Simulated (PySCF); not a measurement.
# TiBr₅ (-3): ligand-field states

Wanted: ligand-field states for TiBr₅ (-3).

Computed with PySCF 2.14.0 and routines of our own; the level stands in each step. Atoms count from 0.

### Step 1. The starting structure

6 atoms, charge -3, states of the metal's open shell are computed; geometry from: model geometry, bond lengths from ionic radii.

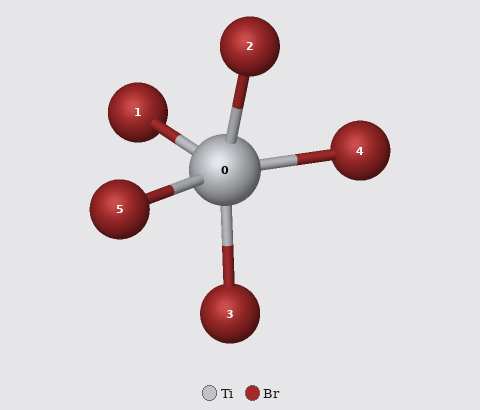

The starting geometry (titanium light grey, bromine red); sticks join atoms by distance alone.

### Step 2. Ligand-field states: state-averaged CASSCF in water

Job settings and geometry (Å):

```
{"job": {"kind": "lf", "basis": {"metal": "x2c-TZVPall", "ligand": "x2c-SVPall"}, "nevpt": true, "solvent": "water"}, "charge": -3, "metal": "Ti", "open_shell": "d2"}
Ti     0.000000     0.000000     0.000000
Br     0.000000     0.000000     2.660000
Br     2.619589     0.000000    -0.461904
Br    -2.619589     0.000000    -0.461904
Br     0.000000     2.619589    -0.461904
Br    -0.000000    -2.619589    -0.461904
```

With the program's defaults for keys left out, this is: state-averaged CASSCF of the metal d shell, SC-NEVPT2 on the averaged canonical orbitals, state-interaction spin-orbit coupling.

Started as:

```console
$ OMP_NUM_THREADS=1 python lf_run.py task.json out
```

This one command runs all jobs of the session in turn.

The log of the run:

```text
basis functions 208, electrons 200, active (2e, 5o)
stage 1: DIIS on the effective Fock matrix, level shift 0.30
cycle   1  E = -13872.0815963705  dE = -1.387e+04  max|g| = 1.133e+00
cycle   2  E = -13873.2114588926  dE = -1.130e+00  max|g| = 3.754e-01
cycle   3  E = -13873.3853237309  dE = -1.739e-01  max|g| = 9.411e-02
cycle   4  E = -13873.4228969637  dE = -3.757e-02  max|g| = 4.030e-02
cycle   5  E = -13873.4322108060  dE = -9.314e-03  max|g| = 3.088e-02
cycle   6  E = -13873.4361404466  dE = -3.930e-03  max|g| = 2.017e-02
cycle   7  E = -13873.4373693501  dE = -1.229e-03  max|g| = 1.225e-02
cycle   8  E = -13873.4377692847  dE = -3.999e-04  max|g| = 6.890e-03
cycle   9  E = -13873.4379245059  dE = -1.552e-04  max|g| = 3.564e-03
cycle  10  E = -13873.4379683083  dE = -4.380e-05  max|g| = 2.072e-03
cycle  11  E = -13873.4379777789  dE = -9.471e-06  max|g| = 1.239e-03
cycle  12  E = -13873.4379803997  dE = -2.621e-06  max|g| = 7.178e-04
cycle  13  E = -13873.4379812662  dE = -8.665e-07  max|g| = 4.219e-04
cycle  14  E = -13873.4379815589  dE = -2.926e-07  max|g| = 2.635e-04
cycle  15  E = -13873.4379816581  dE = -9.919e-08  max|g| = 1.520e-04
cycle  16  E = -13873.4379816989  dE = -4.083e-08  max|g| = 9.028e-05
cycle  17  E = -13873.4379817149  dE = -1.602e-08  max|g| = 5.015e-05
cycle  18  E = -13873.4379817197  dE = -4.769e-09  max|g| = 2.498e-05
cycle  19  E = -13873.4379817214  dE = -1.675e-09  max|g| = 1.612e-05
cycle  20  E = -13873.4379817220  dE = -6.039e-10  max|g| = 1.085e-05
cycle  21  E = -13873.4379817222  dE = -1.965e-10  max|g| = 7.359e-06
converged average energy = -13873.4379817222

 mult deg   label        CASSCF/cm-1   NEVPT2/cm-1
   3   2   3E                  0.0           0.0
   3   1   3A2               186.7         277.8
   3   1   3B2              1979.7        1863.5
   3   2   3E               5474.5        5924.9
   1   1   1B2             10056.4        8182.5
   1   2   1E              11544.0        9581.8
   1   1   1B1             11497.0        9683.0
   1   1   1A1             12172.6       10101.5
   3   1   3B1              9888.8       11059.7
   3   2   3E              14965.4       13162.3
   1   1   1B2             15858.0       13759.1
   1   2   1E              16453.3       14319.3
   1   1   1A1             17556.3       15241.4
   3   1   3A2             19059.0       17579.4
   1   2   1E              21628.1       20629.2
   1   1   1B1             22519.5       21587.4
   1   1   1A2             23678.5       22685.6
   1   1   1A1             25017.4       23231.0
   1   1   1A1             44475.1       38191.3

spin-orbit levels / cm-1
      0.00  x1  3E 1.00
      9.58  x1  3E 1.00
     28.33  x2  3E 0.91 3A2 0.08
     47.78  x1  3E 0.83 3A2 0.17
    110.03  x1  3E 1.00
    365.68  x2  3A2 0.92 3E 0.08
    397.37  x1  3A2 0.83 3E 0.17
   1927.37  x2  3B2 1.00
   1932.45  x1  3B2 1.00
   5939.32  x1  3E 1.00
   5950.57  x1  3E 1.00
   5985.49  x2  3E 1.00
   6023.26  x1  3E 1.00
   6023.69  x1  3E 1.00
   8250.51  x1  1B2 1.00
   9641.46  x2  1E 1.00
   9744.26  x1  1B1 1.00
  10163.35  x1  1A1 1.00
  11121.64  x1  3B1 1.00
  11121.99  x2  3B1 1.00
  13201.06  x1  3E 1.00
  13202.88  x1  3E 1.00
  13225.35  x2  3E 1.00
  13245.74  x1  3E 1.00
  13246.07  x1  3E 1.00
  13823.70  x1  1B2 1.00
  14381.92  x2  1E 1.00
  15303.31  x1  1A1 1.00
  17640.96  x2  3A2 1.00
  17642.72  x1  3A2 1.00
```

Run time: 43 s. Hardware: 1 thread of Arm Neoverse V1, shared host; peak memory 0.65 GiB.

In short:

```csv
quantity,value
spin-orbit constant ζ,85 cm⁻¹
```

Powder susceptibility:

```csv
T (K),χT (cm³ K/mol),μ(eff)
2,0.071,0.75
5,0.167,1.15
10,0.275,1.48
20,0.389,1.76
30,0.457,1.91
50,0.564,2.12
75,0.668,2.31
100,0.752,2.45
150,0.887,2.66
200,0.994,2.82
250,1.082,2.94
300,1.154,3.04
```

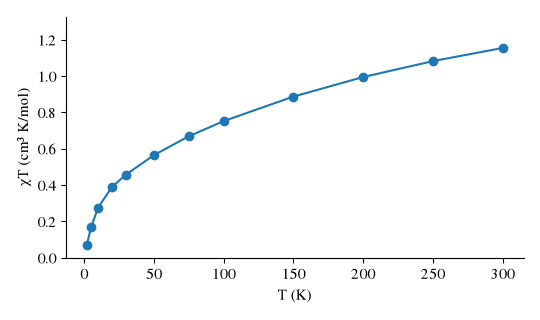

χT against temperature.

### Step 3. Ligand-field states: state-averaged CASSCF (apical angle at 90°) in water

Job settings and geometry (Å):

```
{"job": {"kind": "lf", "basis": {"metal": "x2c-TZVPall", "ligand": "x2c-SVPall"}, "nevpt": true, "solvent": "water", "reuse": true}, "charge": -3, "metal": "Ti", "open_shell": "d2"}
Ti     0.000000     0.000000     0.000000
Br     0.000000     0.000000     2.660000
Br     2.660000     0.000000     0.000000
Br    -2.660000     0.000000     0.000000
Br     0.000000     2.660000     0.000000
Br    -0.000000    -2.660000     0.000000
```

Method: state-averaged CASSCF of the metal d shell, SC-NEVPT2 on the averaged canonical orbitals, state-interaction spin-orbit coupling.

The log of the run:

```text
basis functions 208, electrons 200, active (2e, 5o)
start from the orbitals of the previous structure
stage 1: DIIS on the effective Fock matrix, level shift 0.30
cycle   1  E = -13871.0374694585  dE = -1.387e+04  max|g| = 2.832e+00
cycle   2  E = -13873.1764668484  dE = -2.139e+00  max|g| = 5.065e-01
cycle   3  E = -13873.3750645239  dE = -1.986e-01  max|g| = 1.686e-01
cycle   4  E = -13873.4079415218  dE = -3.288e-02  max|g| = 7.490e-02
cycle   5  E = -13873.4188402556  dE = -1.090e-02  max|g| = 4.629e-02
cycle   6  E = -13873.4213919637  dE = -2.552e-03  max|g| = 2.693e-02
cycle   7  E = -13873.4223301758  dE = -9.382e-04  max|g| = 1.583e-02
cycle   8  E = -13873.4226935877  dE = -3.634e-04  max|g| = 8.325e-03
cycle   9  E = -13873.4228080582  dE = -1.145e-04  max|g| = 4.604e-03
cycle  10  E = -13873.4228449900  dE = -3.693e-05  max|g| = 2.805e-03
cycle  11  E = -13873.4228566900  dE = -1.170e-05  max|g| = 1.685e-03
cycle  12  E = -13873.4228602777  dE = -3.588e-06  max|g| = 1.006e-03
cycle  13  E = -13873.4228614892  dE = -1.212e-06  max|g| = 6.228e-04
cycle  14  E = -13873.4228619074  dE = -4.182e-07  max|g| = 3.780e-04
cycle  15  E = -13873.4228620454  dE = -1.380e-07  max|g| = 2.297e-04
cycle  16  E = -13873.4228620921  dE = -4.673e-08  max|g| = 1.442e-04
cycle  17  E = -13873.4228621077  dE = -1.561e-08  max|g| = 8.662e-05
cycle  18  E = -13873.4228621129  dE = -5.226e-09  max|g| = 5.299e-05
cycle  19  E = -13873.4228621145  dE = -1.570e-09  max|g| = 3.158e-05
cycle  20  E = -13873.4228621152  dE = -6.767e-10  max|g| = 1.860e-05
cycle  21  E = -13873.4228621155  dE = -3.492e-10  max|g| = 1.179e-05
cycle  22  E = -13873.4228621158  dE = -2.419e-10  max|g| = 5.917e-06
converged average energy = -13873.4228621158

 mult deg   label        CASSCF/cm-1   NEVPT2/cm-1
   3   1   3A2                 0.0           0.0
   3   2   3E                379.3         300.9
   3   1   3B2              2870.4        2471.1
   3   2   3E               5924.8        6154.8
   1   1   1B2              9893.9        7933.9
   1   1   1B1             11208.6        9324.3
   1   2   1E              12111.9       10059.8
   1   1   1A1             12976.4       10847.0
   3   1   3B1             11050.0       12004.4
   3   2   3E              15377.9       13559.1
   1   1   1B2             16200.3       13933.9
   1   2   1E              16553.4       14118.9
   1   1   1A1             17846.5       15014.5
   3   1   3A2             20463.1       19063.8
   1   2   1E              22314.4       21331.8
   1   1   1B1             23305.0       22239.2
   1   1   1A1             26220.1       24092.1
   1   1   1A2             25207.0       24262.4
   1   1   1A1             45510.8       39425.7

spin-orbit levels / cm-1
      0.00  x1  3A2 0.89 3E 0.11
     20.95  x2  3A2 0.92 3E 0.08
    296.35  x1  3E 1.00
    306.33  x1  3E 1.00
    377.67  x2  3E 0.91 3A2 0.08
    396.66  x1  3E 1.00
    444.92  x1  3E 0.89 3A2 0.11
   2525.58  x2  3B2 1.00
   2530.90  x1  3B2 1.00
   6157.47  x1  3E 0.99
   6173.18  x1  3E 1.00
   6206.28  x2  3E 1.00
   6241.95  x1  3E 1.00
   6242.12  x1  3E 1.00
   7997.70  x1  1B2 0.99
   9376.82  x1  1B1 1.00
  10110.58  x2  1E 1.00
  10899.20  x1  1A1 1.00
  12055.57  x1  3B1 1.00
  12056.55  x2  3B1 1.00
  13592.82  x1  3E 1.00
  13594.22  x1  3E 1.00
  13613.06  x2  3E 1.00
  13627.33  x1  3E 0.99
  13629.46  x1  3E 1.00
  13992.32  x1  1B2 0.99
  14172.58  x2  1E 1.00
  15067.43  x1  1A1 1.00
  19115.48  x2  3A2 1.00
  19117.56  x1  3A2 1.00
```

It took 38 s on 1 thread of Arm Neoverse V1, shared host; peak memory 0.64 GiB.

Key values:

```csv
quantity,value
spin-orbit constant ζ,88 cm⁻¹
```

Powder susceptibility:

```csv
T (K),χT (cm³ K/mol),μ(eff)
2,0.044,0.59
20,0.384,1.75
100,0.705,2.37
300,1.158,3.04
```

### Step 4. Ligand-field states: state-averaged CASSCF (apical angle at 95°) in water

Job settings and geometry (Å):

```
{"job": {"kind": "lf", "basis": {"metal": "x2c-TZVPall", "ligand": "x2c-SVPall"}, "nevpt": true, "solvent": "water", "reuse": true}, "charge": -3, "metal": "Ti", "open_shell": "d2"}
Ti     0.000000     0.000000     0.000000
Br     0.000000     0.000000     2.660000
Br     2.649878     0.000000    -0.231834
Br    -2.649878     0.000000    -0.231834
Br     0.000000     2.649878    -0.231834
Br    -0.000000    -2.649878    -0.231834
```

Level: state-averaged CASSCF of the metal d shell, SC-NEVPT2 on the averaged canonical orbitals, state-interaction spin-orbit coupling.

The log of the run:

```text
basis functions 208, electrons 200, active (2e, 5o)
start from the orbitals of the previous structure
stage 1: DIIS on the effective Fock matrix, level shift 0.30
cycle   1  E = -13872.6688550911  dE = -1.387e+04  max|g| = 1.185e+00
cycle   2  E = -13873.3595279001  dE = -6.907e-01  max|g| = 2.960e-01
cycle   3  E = -13873.4203319867  dE = -6.080e-02  max|g| = 9.925e-02
cycle   4  E = -13873.4305657790  dE = -1.023e-02  max|g| = 4.171e-02
cycle   5  E = -13873.4327819560  dE = -2.216e-03  max|g| = 2.481e-02
cycle   6  E = -13873.4335032108  dE = -7.213e-04  max|g| = 1.475e-02
cycle   7  E = -13873.4337686658  dE = -2.655e-04  max|g| = 9.067e-03
cycle   8  E = -13873.4338526405  dE = -8.397e-05  max|g| = 5.049e-03
cycle   9  E = -13873.4338782491  dE = -2.561e-05  max|g| = 2.785e-03
cycle  10  E = -13873.4338864081  dE = -8.159e-06  max|g| = 1.492e-03
cycle  11  E = -13873.4338891302  dE = -2.722e-06  max|g| = 7.878e-04
cycle  12  E = -13873.4338899152  dE = -7.850e-07  max|g| = 4.043e-04
cycle  13  E = -13873.4338901396  dE = -2.243e-07  max|g| = 2.085e-04
cycle  14  E = -13873.4338902120  dE = -7.241e-08  max|g| = 1.263e-04
cycle  15  E = -13873.4338902346  dE = -2.263e-08  max|g| = 8.037e-05
cycle  16  E = -13873.4338902419  dE = -7.314e-09  max|g| = 4.894e-05
cycle  17  E = -13873.4338902441  dE = -2.192e-09  max|g| = 3.004e-05
cycle  18  E = -13873.4338902448  dE = -6.658e-10  max|g| = 1.791e-05
cycle  19  E = -13873.4338902450  dE = -2.365e-10  max|g| = 1.068e-05
cycle  20  E = -13873.4338902451  dE = -1.091e-10  max|g| = 6.208e-06
converged average energy = -13873.4338902451

 mult deg   label        CASSCF/cm-1   NEVPT2/cm-1
   3   1   3A2                 0.0           0.0
   3   2   3E                148.8          58.9
   3   1   3B2              2426.5        2098.0
   3   2   3E               5684.4        5960.9
   1   1   1B2              9906.5        7941.0
   1   1   1B1             11263.1        9370.1
   1   2   1E              11804.7        9743.0
   1   1   1A1             12591.8       10432.8
   3   1   3B1             10536.1       11540.1
   3   2   3E              15157.3       13307.7
   1   1   1B2             15988.1       13747.8
   1   2   1E              16433.0       14091.6
   1   1   1A1             17630.7       14994.6
   3   1   3A2             19862.3       18376.2
   1   2   1E              22008.8       20976.9
   1   1   1B1             22964.6       21912.9
   1   1   1A2             24561.3       23541.5
   1   1   1A1             25698.4       23655.0
   1   1   1A1             45075.2       38875.5

spin-orbit levels / cm-1
      0.00  x1  3A2 0.68 3E 0.32
     22.61  x2  3A2 0.64 3E 0.36
     97.20  x1  3E 1.00
    106.93  x1  3E 1.00
    201.01  x1  3E 1.00
    223.00  x2  3E 0.64 3A2 0.36
    293.67  x1  3E 0.68 3A2 0.32
   2196.95  x2  3B2 1.00
   2202.10  x1  3B2 1.00
   6009.62  x1  3E 0.99
   6023.14  x1  3E 1.00
   6056.79  x2  3E 1.00
   6093.08  x1  3E 1.00
   6093.34  x1  3E 1.00
   8046.99  x1  1B2 0.99
   9466.92  x1  1B1 1.00
   9838.09  x2  1E 1.00
  10529.66  x1  1A1 1.00
  11636.33  x1  3B1 1.00
  11637.03  x2  3B1 1.00
  13384.56  x1  3E 1.00
  13386.16  x1  3E 1.00
  13405.96  x2  3E 1.00
  13422.21  x1  3E 0.99
  13423.62  x1  3E 1.00
  13849.34  x1  1B2 0.99
  14189.58  x2  1E 1.00
  15091.83  x1  1A1 1.00
  18472.65  x2  3A2 1.00
  18474.55  x1  3A2 1.00
```

Run time: 36 s. Hardware: 1 thread of Arm Neoverse V1, shared host; peak memory 0.64 GiB.

From this job:

```csv
quantity,value
spin-orbit constant ζ,86 cm⁻¹
```

Powder susceptibility:

```csv
T (K),χT (cm³ K/mol),μ(eff)
2,0.013,0.33
20,0.151,1.10
100,0.617,2.22
300,1.172,3.06
```

(Part 1 of 2 ends here.)
